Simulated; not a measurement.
Geometry relaxation, with input and output: AlIn₃Sb₄ (part 1 of 2)

AlIn₃Sb₄ (8 atoms in the cell), computed with DFT, PBE, plane waves, PAW, spin-polarised.

The structure was made by a generator, so it may or may not be a known phase. Figures and captions count atoms from 1; the log counts them from 0 in places.

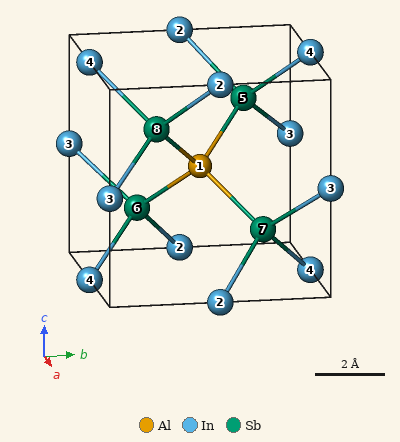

*The starting structure (ball-and-stick view of the cell of the calculation, seen slightly off an axis; atoms are numbered from 1 in the order of the input). An atom can appear more than once, as a periodic image.*

Near neighbours in the periodic cell (some may lie outside the picture): Al has 4 Sb at 2.72 Å; In has 4 Sb at 2.86 Å; Sb has 1 Al at 2.72 Å and 3 In at 2.86 Å.

**The input**
```yaml
crystal:
  lattice:
    - [6.5273115, 0.0, 0.0]
    - [0.0, 6.5273115, 0.0]
    - [0.0, 0.0, 6.5273115]
  atoms:
    - { symbol: Al, position: [0.5, 0.5, 0.5] }
    - { symbol: In, position: [0.0, 0.5, 0.0] }
    - { symbol: In, position: [0.0, 0.0, 0.5] }
    - { symbol: In, position: [0.5, 0.0, 0.0] }
    - { symbol: Sb, position: [0.259009, 0.740991, 0.740991] }
    - { symbol: Sb, position: [0.259009, 0.259009, 0.259009] }
    - { symbol: Sb, position: [0.740991, 0.740991, 0.259009] }
    - { symbol: Sb, position: [0.740991, 0.259009, 0.740991] }
basis:
  ecutwfc: 420
kpoints:
  mp_grid: { grid: [6, 6, 6] }
hamiltonian:
  xc: pbe
scf:
  occupations: { method: fermi_dirac, width: 0.15 }
output:
  forces: true
  eigenvalues: true
  stress: true
relax:
  adjacent_minimum: "off"
  f_tol: 0.001
  max_steps: 60
  cell: { stress_tol: 0.01 }
magnetization:
  spin_polarized: true
```

Machine: 4 threads of Intel Xeon (Sapphire Rapids), 128 GiB of memory available, shared host.

Launched with:
```bash
dft run input.yaml --threads 4 --pin off --max-ram 8192MiB --backend cpu --events-out ev --progress --plain --runs-dir out
```

**What the program printed**
```
band count auto-derived: 64 (N_el = 102.0; filled up to band 51; 62 by the electrons, moments and atoms)
Engine: dft, x86_64-unknown-linux-gnu
Pseudopotentials: kind: paw
Pseudopotential: Al, paw, valence charge 3, recommended cutoff 420 eV (normal), Al.paw
Pseudopotential: In, paw, valence charge 13, recommended cutoff 420 eV (normal), In.paw
Pseudopotential: Sb, paw, valence charge 15, recommended cutoff 420 eV (normal), Sb.paw
Functional definition: PBE
  parameter kappa = 0.804
  parameter beta = 0.06672455060314922
  exchange = pbe_x(kappa = kappa, mu = beta*pi^2/3)
  correlation = pbe_c(beta = beta)
Crystal: 8 atoms, lattice volume = 278.101 Å³
Basis set: ecut = 420 eV, 5449 PW (Γ), exchange–correlation on 90×90×90 points (8 copies of the dense FFT grid, shifted against one another)
Bands: 64, of which v1, the nominal top of the filled ones, is band 51 counted from 1 (50 counted from 0)
Symmetry: 24 space group operations
Space group: P-43m (ITA 215), of the structure as read, at distance tolerance 6.5e-5 Å
k-points: 20 of 216 (time reversal used)
Non-local potential: Al, projectors of the file, l = 0: 2, l = 1: 2, l = 2: 1
Non-local potential: In, projectors of the file, l = 0: 2, l = 1: 2, l = 2: 2, l = 3: 2
Non-local potential: Sb, projectors of the file, l = 0: 2, l = 1: 2, l = 2: 2, l = 3: 2
PAW form: soft (Blöchl's): semilocal exchange-correlation on the pseudo side does not see the compensation charge
PAW one-centre angular grid: Al, 110 points (default); XC on 64 Gauss nodes
PAW one-centre angular grid: In, 590 points (default); XC on 64 Gauss nodes
PAW one-centre angular grid: Sb, 590 points (default); XC on 64 Gauss nodes
Initial density: superposition of atomic densities (chi_scale 0.1, normalization cell, long waves kept (reshape's long-wave potential 0.01 eV rms))
Initial wavefunctions: pseudopotential atomic-orbital guess
Functional: x = pbe(κ = 0.804, μ = 0.2195149727645171), c = pbe(β = 0.06672455060314922)
iter 1 solved again at ethr=1.19e-3 eV; its pass at ethr=3.10e-3 eV (dr2=1.21e0 eV) is discarded
SCF iter   1: F=—  HF=-43270.156277 eV  |F-HF|=—  |Δ(HF+E_count)|=         —  Δρ=1.11e-2 (↑1.11e-2 ↓1.11e-2)  dr2=1.21e0  dr2_m=0.00e0  M=0.000 μB ∫|m|=0.000 μB  β_m=0.30  ethr=1.19e-3  ⟨swp⟩=1.1  Hψ=6857  notcnv=0
preconditioner: auto → Resta (q_TF=auto, 2.308 Å⁻¹)  ε∞=2.9  [insulator: Δε(μ)=0.556 eV  Ē_g=12.648 eV  σ=0.150 eV  W_gap=0.72  n_scr=56 (ndim 8)  ℏωp=17.5 eV  f_vac=0.011  D(μ)=0.21/eV (n_scr^D=0)  ε∞_Penn≈2.9]
spin=Collinear: Resta preconditioning applied to the charge; magnetization (m = ρ↑ − ρ↓) channel mixes plain (no charge-response kernel on spin).
SCF iter   2: F=—  HF=-43265.268744 eV  |F-HF|=—  |Δ(HF+E_count)|=    4.89e0  Δρ=1.11e-2 (↑1.11e-2 ↓1.04e-2)  dr2=4.44e-1  dr2_m=1.95e-1  M=4.051 μB ∫|m|=4.051 μB  ethr=1.19e-3  ⟨swp⟩=1.0  Hψ=1280  notcnv=0
Mixer restart at iter 2: flushing history
SCF iter   3: F=—  HF=-43269.708161 eV  |F-HF|=—  |Δ(HF+E_count)|=         —  Δρ=1.29e-2 (↑1.10e-2 ↓1.29e-2)  dr2=7.04e-1  dr2_m=1.89e-1  M=0.049 μB ∫|m|=0.192 μB  β_m=0.30  ethr=4.35e-4  ⟨swp⟩=2.9  Hψ=3689  notcnv=0
preconditioner: auto → Kerker (q_TF=auto, 2.308 Å⁻¹)  [metal: Δε(μ)=0.161 eV  Ē_g=12.649 eV  σ=0.150 eV  W_gap=0.25  n_scr=56 (ndim 8)  ℏωp=17.5 eV  f_vac=0.018  D(μ)=0.33/eV (n_scr^D=0)]
spin=Collinear: Kerker preconditioning applied to the charge; magnetization (m = ρ↑ − ρ↓) channel mixes plain (no charge-response kernel on spin).
SCF iter   4: F=—  HF=-43269.880581 eV  |F-HF|=—  |Δ(HF+E_count)|=   1.72e-1  Δρ=9.68e-3 (↑8.16e-3 ↓9.68e-3)  dr2=4.69e-1  dr2_m=9.41e-2  M=0.032 μB ∫|m|=0.150 μB  β_m=0.65  ethr=4.35e-4  ⟨swp⟩=1.0  Hψ=2760  notcnv=0
Mixer restart at iter 4: flushing history
SCF iter   5: F=—  HF=-43270.036114 eV  |F-HF|=—  |Δ(HF+E_count)|=         —  Δρ=1.15e-3 (↑1.15e-3 ↓1.15e-3)  dr2=3.66e-2  dr2_m=0.00e0  M=0.000 μB ∫|m|=0.000 μB  β_m=0.65  ethr=4.35e-4  ⟨swp⟩=8.8  Hψ=3725  notcnv=0
SCF iter   6: F=—  HF=-43270.040029 eV  |F-HF|=—  |Δ(HF+E_count)|=   3.92e-3  Δρ=7.95e-4 (↑7.95e-4 ↓7.95e-4)  dr2=1.88e-2  dr2_m=0.00e0  M=0.000 μB ∫|m|=0.000 μB  β_m=0.58  ethr=3.58e-5  ⟨swp⟩=1.0  Hψ=1480  notcnv=0
SCF iter   7: F=—  HF=-43270.047006 eV  |F-HF|=—  |Δ(HF+E_count)|=   6.98e-3  Δρ=3.11e-4 (↑3.11e-4 ↓3.11e-4)  dr2=3.10e-3  dr2_m=0.00e0  M=0.000 μB ∫|m|=0.000 μB  β_m=0.86  ethr=1.85e-5  ⟨swp⟩=2.0  Hψ=1518  notcnv=0
SCF iter   8: F=—  HF=-43270.050057 eV  |F-HF|=—  |Δ(HF+E_count)|=   3.05e-3  Δρ=6.95e-5 (↑6.95e-5 ↓6.95e-5)  dr2=6.60e-5  dr2_m=0.00e0  M=0.000 μB ∫|m|=0.000 μB  β_m=0.88  ethr=3.04e-6  ⟨swp⟩=2.0  Hψ=1641  notcnv=0
SCF iter   9: F=—  HF=-43270.050169 eV  |F-HF|=—  |Δ(HF+E_count)|=   1.12e-4  Δρ=1.67e-5 (↑1.67e-5 ↓1.67e-5)  dr2=5.86e-6  dr2_m=0.00e0  M=0.000 μB ∫|m|=0.000 μB  β_m=0.94  ethr=6.47e-8  ⟨swp⟩=3.0  Hψ=2325  notcnv=0
SCF iter  10: F=—  HF=-43270.050181 eV  |F-HF|=—  |Δ(HF+E_count)|=   1.26e-5  Δρ=5.79e-6 (↑5.79e-6 ↓5.79e-6)  dr2=1.37e-6  dr2_m=0.00e0  M=0.000 μB ∫|m|=0.000 μB  β_m=0.97  ethr=5.74e-9  ⟨swp⟩=2.0  Hψ=1644  notcnv=0
SCF iter  11: F=—  HF=-43270.050183 eV  |F-HF|=—  |Δ(HF+E_count)|=   1.08e-6  Δρ=3.24e-6 (↑3.24e-6 ↓3.24e-6)  dr2=3.65e-7  dr2_m=0.00e0  M=0.000 μB ∫|m|=0.000 μB  β_m=0.99  ethr=1.34e-9  ⟨swp⟩=2.0  Hψ=1629  notcnv=0
SCF iter  12: F=-43270.050183 eV  HF=-43270.050183 eV  |F-HF|=1.06e-8  |Δ(HF+E_count)|=   1.92e-7  Δρ=1.32e-6 (↑1.32e-6 ↓1.32e-6)  dr2=4.01e-8  dr2_m=0.00e0  M=0.000 μB ∫|m|=0.000 μB  ethr=9.80e-11  ⟨swp⟩=7.4  Hψ=5224  notcnv=0
SCF 1 converged in 12 iterations: F = -43270.050183 eV  dr2 = 4.01e-8
  greatest PAW one-centre occupation: 0.995 electrons in one spin orbital (limit 2), on the Sb atom at site 7 (counted from 0), in its partial waves of l = 2
relax step   1: F+E_penalty+E_count = -43270.05018276 eV  Δ(F+E_penalty+E_count) = +0.000e0 eV  max|allowed force component| = 2.107e-3 eV/Å  Δτ_max = 0.0000 Å  P = +0.038 GPa  Ω = 278.101 Å³  (12 SCF iters, dr2 threshold 1.00e-7 eV, accepted)
Crystal: 8 atoms, lattice volume = 278.543 Å³
Initial density: handed on by an earlier stage of this run
Initial wavefunctions: those handed on with the density
iter 1 solved again at ethr=2.29e-8 eV; its pass at ethr=3.10e-3 eV (dr2=2.33e-5 eV) is discarded
SCF iter   1: F=—  HF=-43270.050140 eV  |F-HF|=—  |Δ(HF+E_count)|=         —  Δρ=2.75e-5 (↑2.75e-5 ↓2.75e-5)  dr2=8.01e-6  dr2_m=0.00e0  M=0.000 μB ∫|m|=0.000 μB  β_m=0.30  ethr=2.29e-8  ⟨swp⟩=3.0  Hψ=5891  notcnv=0
preconditioner: auto → Resta (q_TF=auto, 2.308 Å⁻¹)  ε∞=2.9  [insulator: Δε(μ)=0.534 eV  Ē_g=12.601 eV  σ=0.150 eV  W_gap=0.70  n_scr=56 (ndim 8)  ℏωp=17.5 eV  f_vac=0.086  D(μ)=0.22/eV (n_scr^D=0)  ε∞_Penn≈2.9]
spin=Collinear: Resta preconditioning applied to the charge; magnetization (m = ρ↑ − ρ↓) channel mixes plain (no charge-response kernel on spin).
SCF iter   2: F=—  HF=-43270.050112 eV  |F-HF|=—  |Δ(HF+E_count)|=   2.81e-5  Δρ=2.07e-5 (↑2.07e-5 ↓2.07e-5)  dr2=4.76e-6  dr2_m=0.00e0  M=0.000 μB ∫|m|=0.000 μB  β_m=0.65  ethr=7.85e-9  ⟨swp⟩=1.0  Hψ=1280  notcnv=0
SCF iter   3: F=—  HF=-43270.050113 eV  |F-HF|=—  |Δ(HF+E_count)|=   5.69e-7  Δρ=2.75e-6 (↑2.75e-6 ↓2.75e-6)  dr2=9.05e-8  dr2_m=0.00e0  M=0.000 μB ∫|m|=0.000 μB  β_m=0.69  ethr=4.66e-9  ⟨swp⟩=2.0  Hψ=1596  notcnv=0
SCF iter   4: F=—  HF=-43270.050113 eV  |F-HF|=—  |Δ(HF+E_count)|=   7.56e-8  Δρ=1.10e-6 (↑1.10e-6 ↓1.10e-6)  dr2=2.17e-8  dr2_m=0.00e0  M=0.000 μB ∫|m|=0.000 μB  β_m=0.83  ethr=8.87e-11  ⟨swp⟩=2.0  Hψ=1897  notcnv=0
SCF iter   5: F=-43270.050113 eV  HF=-43270.050113 eV  |F-HF|=1.21e-9  |Δ(HF+E_count)|=   4.48e-8  Δρ=3.16e-7 (↑3.16e-7 ↓3.16e-7)  dr2=1.40e-9  dr2_m=0.00e0  M=0.000 μB ∫|m|=0.000 μB  ethr=3.54e-12  ⟨swp⟩=3.0  Hψ=4220  notcnv=0
SCF 2 converged in 5 iterations: F = -43270.050113 eV  dr2 = 1.40e-9
relax step   2: F+E_penalty+E_count = -43270.05011269 eV  Δ(F+E_penalty+E_count) = +7.007e-5 eV  max|allowed force component| = 3.412e-3 eV/Å  Δτ_max = 0.0011 Å  P = -0.025 GPa  Ω = 278.543 Å³  energy of the carried Pulay correction = -8.330e-5 eV  (5 SCF iters, dr2 threshold 3.61e-9 eV, accepted)
Crystal: 8 atoms, lattice volume = 278.392 Å³
iter 1 solved again at ethr=4.19e-9 eV; its pass at ethr=3.10e-3 eV (dr2=4.27e-6 eV) is discarded
SCF iter   1: F=—  HF=-43270.050162 eV  |F-HF|=—  |Δ(HF+E_count)|=         —  Δρ=1.70e-5 (↑1.70e-5 ↓1.70e-5)  dr2=2.58e-6  dr2_m=0.00e0  M=0.000 μB ∫|m|=0.000 μB  β_m=0.30  ethr=4.19e-9  ⟨swp⟩=3.0  Hψ=5908  notcnv=0
preconditioner: auto → Resta (q_TF=auto, 2.308 Å⁻¹)  ε∞=2.9  [insulator: Δε(μ)=0.536 eV  Ē_g=12.603 eV  σ=0.150 eV  W_gap=0.70  n_scr=56 (ndim 8)  ℏωp=17.5 eV  f_vac=0.085  D(μ)=0.22/eV (n_scr^D=0)  ε∞_Penn≈2.9]
spin=Collinear: Resta preconditioning applied to the charge; magnetization (m = ρ↑ − ρ↓) channel mixes plain (no charge-response kernel on spin).
SCF iter   2: F=—  HF=-43270.050162 eV  |F-HF|=—  |Δ(HF+E_count)|=   1.43e-7  Δρ=1.23e-5 (↑1.23e-5 ↓1.23e-5)  dr2=1.34e-6  dr2_m=0.00e0  M=0.000 μB ∫|m|=0.000 μB  β_m=0.65  ethr=2.53e-9  ⟨swp⟩=1.0  Hψ=1280  notcnv=0
SCF iter   3: F=—  HF=-43270.050162 eV  |F-HF|=—  |Δ(HF+E_count)|=   3.31e-8  Δρ=1.33e-6 (↑1.33e-6 ↓1.33e-6)  dr2=2.71e-8  dr2_m=0.00e0  M=0.000 μB ∫|m|=0.000 μB  β_m=0.72  ethr=1.31e-9  ⟨swp⟩=2.0  Hψ=1532  notcnv=0
SCF iter   4: F=—  HF=-43270.050162 eV  |F-HF|=—  |Δ(HF+E_count)|=   1.59e-8  Δρ=4.55e-7 (↑4.55e-7 ↓4.55e-7)  dr2=3.46e-9  dr2_m=0.00e0  M=0.000 μB ∫|m|=0.000 μB  β_m=0.86  ethr=2.66e-11  ⟨swp⟩=2.0  Hψ=1904  notcnv=0
SCF iter   5: F=-43270.050162 eV  HF=-43270.050162 eV  |F-HF|=4.37e-10  |Δ(HF+E_count)|=   5.37e-9  Δρ=1.30e-7 (↑1.30e-7 ↓1.30e-7)  dr2=3.13e-10  dr2_m=0.00e0  M=0.000 μB ∫|m|=0.000 μB  ethr=1.49e-12  ⟨swp⟩=4.3  Hψ=3703  notcnv=0
SCF 3 converged in 5 iterations: F = -43270.050162 eV  dr2 = 3.13e-10
  greatest PAW one-centre occupation: 0.995 electrons in one spin orbital (limit 2), on the Sb atom at site 4 (counted from 0), in its partial waves of l = 2
relax step   3: F+E_penalty+E_count = -43270.05016195 eV  Δ(F+E_penalty+E_count) = -4.925e-5 eV  max|allowed force component| = 1.045e-3 eV/Å  Δτ_max = 0.0009 Å  P = -0.003 GPa  Ω = 278.392 Å³  energy of the carried Pulay correction = -5.474e-5 eV  (5 SCF iters, dr2 threshold 1.52e-9 eV, accepted)
Crystal: 8 atoms, lattice volume = 278.369 Å³
iter 1 solved again at ethr=2.11e-10 eV; its pass at ethr=3.10e-3 eV (dr2=2.15e-7 eV) is discarded
SCF iter   1: F=—  HF=-43270.050167 eV  |F-HF|=—  |Δ(HF+E_count)|=         —  Δρ=4.10e-6 (↑4.10e-6 ↓4.10e-6)  dr2=1.99e-7  dr2_m=0.00e0  M=0.000 μB ∫|m|=0.000 μB  β_m=0.30  ethr=2.11e-10  ⟨swp⟩=3.0  Hψ=5749  notcnv=0
spin=Collinear: Resta preconditioning applied to the charge; magnetization (m = ρ↑ − ρ↓) channel mixes plain (no charge-response kernel on spin).
SCF iter   2: F=—  HF=-43270.050167 eV  |F-HF|=—  |Δ(HF+E_count)|=   2.52e-8  Δρ=2.89e-6 (↑2.89e-6 ↓2.89e-6)  dr2=8.30e-8  dr2_m=0.00e0  M=0.000 μB ∫|m|=0.000 μB  β_m=0.58  ethr=1.95e-10  ⟨swp⟩=1.2  Hψ=1285  notcnv=0
SCF iter   3: F=—  HF=-43270.050167 eV  |F-HF|=—  |Δ(HF+E_count)|=   1.01e-8  Δρ=5.76e-7 (↑5.76e-7 ↓5.76e-7)  dr2=3.28e-9  dr2_m=0.00e0  M=0.000 μB ∫|m|=0.000 μB  β_m=0.70  ethr=8.13e-11  ⟨swp⟩=2.0  Hψ=1459  notcnv=0
SCF iter   4: F=—  HF=-43270.050167 eV  |F-HF|=—  |Δ(HF+E_count)|=   1.12e-9  Δρ=1.21e-7 (↑1.21e-7 ↓1.21e-7)  dr2=2.55e-10  dr2_m=0.00e0  M=0.000 μB ∫|m|=0.000 μB  β_m=0.77  ethr=3.21e-12  ⟨swp⟩=2.0  Hψ=1630  notcnv=0
SCF iter   5: F=-43270.050167 eV  HF=-43270.050167 eV  |F-HF|=3.64e-11  |Δ(HF+E_count)|=  2.40e-10  Δρ=4.73e-8 (↑4.73e-8 ↓4.73e-8)  dr2=3.10e-11  dr2_m=0.00e0  M=0.000 μB ∫|m|=0.000 μB  ethr=1.00e-12  ⟨swp⟩=4.0  Hψ=4028  notcnv=0
SCF 4 converged in 5 iterations: F = -43270.050167 eV  dr2 = 3.10e-11
relax step   4: F+E_penalty+E_count = -43270.05016721 eV  Δ(F+E_penalty+E_count) = -5.264e-6 eV  max|allowed force component| = 1.587e-5 eV/Å  Δτ_max = 0.0002 Å  P = +0.000 GPa  Ω = 278.369 Å³  energy of the carried Pulay correction = -5.048e-5 eV  (5 SCF iters, dr2 threshold 6.83e-11 eV, accepted)
Initial wavefunctions: pseudopotential atomic-orbital guess (no wavefunctions were taken with the density)
iter 1 solved again at ethr=5.55e-7 eV; its pass at ethr=3.10e-3 eV (dr2=5.66e-4 eV) is discarded
SCF iter   1: F=—  HF=-43270.050237 eV  |F-HF|=—  |Δ(HF+E_count)|=         —  Δρ=7.09e-7 (↑7.09e-7 ↓7.09e-7)  dr2=1.85e-9  dr2_m=0.00e0  M=0.000 μB ∫|m|=0.000 μB  β_m=0.30  ethr=5.55e-7  ⟨swp⟩=3.1  Hψ=8583  notcnv=0
eigensolver tolerance schedule: the retry pair's looser diagonalisation over-reported the residual by 306265.86 of it (diagonalisation noise at an unbounded share of the residual, at the tolerance the schedule requests for it); recorded, not acted on — ethr = c·dr2/N_el stays at c = 1.0e-1
spin=Collinear: Resta preconditioning applied to the charge; magnetization (m = ρ↑ − ρ↓) channel mixes plain (no charge-response kernel on spin).
SCF iter   2: F=—  HF=-43270.050209 eV  |F-HF|=—  |Δ(HF+E_count)|=   2.77e-5  Δρ=3.26e-7 (↑3.26e-7 ↓3.26e-7)  dr2=2.38e-10  dr2_m=0.00e0  M=0.000 μB ∫|m|=0.000 μB  β_m=0.32  ethr=1.81e-12  ⟨swp⟩=4.0  Hψ=3583  notcnv=0
SCF iter   3: F=—  HF=-43270.050209 eV  |F-HF|=—  |Δ(HF+E_count)|=  1.82e-10  Δρ=2.23e-7 (↑2.23e-7 ↓2.23e-7)  dr2=1.12e-10  dr2_m=0.00e0  M=0.000 μB ∫|m|=0.000 μB  β_m=0.60  ethr=1.00e-12  ⟨swp⟩=1.0  Hψ=1280  notcnv=0
SCF iter   4: F=—  HF=-43270.050209 eV  |F-HF|=—  |Δ(HF+E_count)|=  2.33e-10  Δρ=3.32e-8 (↑3.32e-8 ↓3.32e-8)  dr2=3.69e-12  dr2_m=0.00e0  M=0.000 μB ∫|m|=0.000 μB  β_m=0.66  ethr=1.00e-12  ⟨swp⟩=1.0  Hψ=1280  notcnv=0
SCF iter   5: F=-43270.050209 eV  HF=-43270.050209 eV  |F-HF|=7.28e-12  |Δ(HF+E_count)|=  1.46e-11  Δρ=5.15e-9 (↑5.15e-9 ↓5.15e-9)  dr2=4.05e-13  dr2_m=0.00e0  M=0.000 μB ∫|m|=0.000 μB  ethr=1.00e-12  ⟨swp⟩=8.8  Hψ=5552  notcnv=0
SCF 5 converged in 5 iterations: F = -43270.050209 eV  dr2 = 4.05e-13
relax step   5: F+E_penalty+E_count = -43270.05020891 eV  Δ(F+E_penalty+E_count) = -4.170e-5 eV  max|allowed force component| = 1.671e-5 eV/Å  Δτ_max = 0.0000 Å  P = +0.000 GPa  Ω = 278.369 Å³  stress off target by 5.05e-5 GPa  SCF on the basis re-selected at this cell (its energy is not comparable with the rows above)  (5 SCF iters)
```

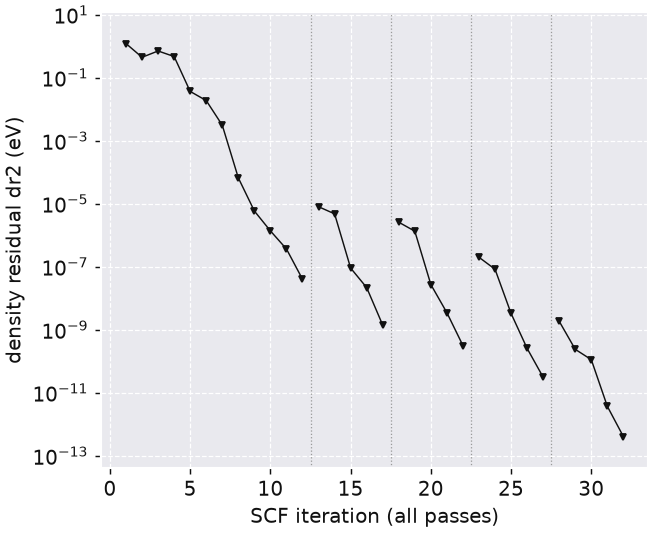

*Convergence of the self-consistent field: density residual dr2 against the SCF iteration. The dotted lines part the SCF passes of the relaxation: geometry steps, rejected trials and re-solves on a re-selected basis.*

The 5 passes take 5 to 12 iterations each, 32 in all.

Timing: the run behind this (8 atoms in its input) took 50 s of wall time on 4 threads of Intel Xeon Platinum 8488C (Sapphire Rapids). The machine was shared, so the time is rough. The program was a development build.
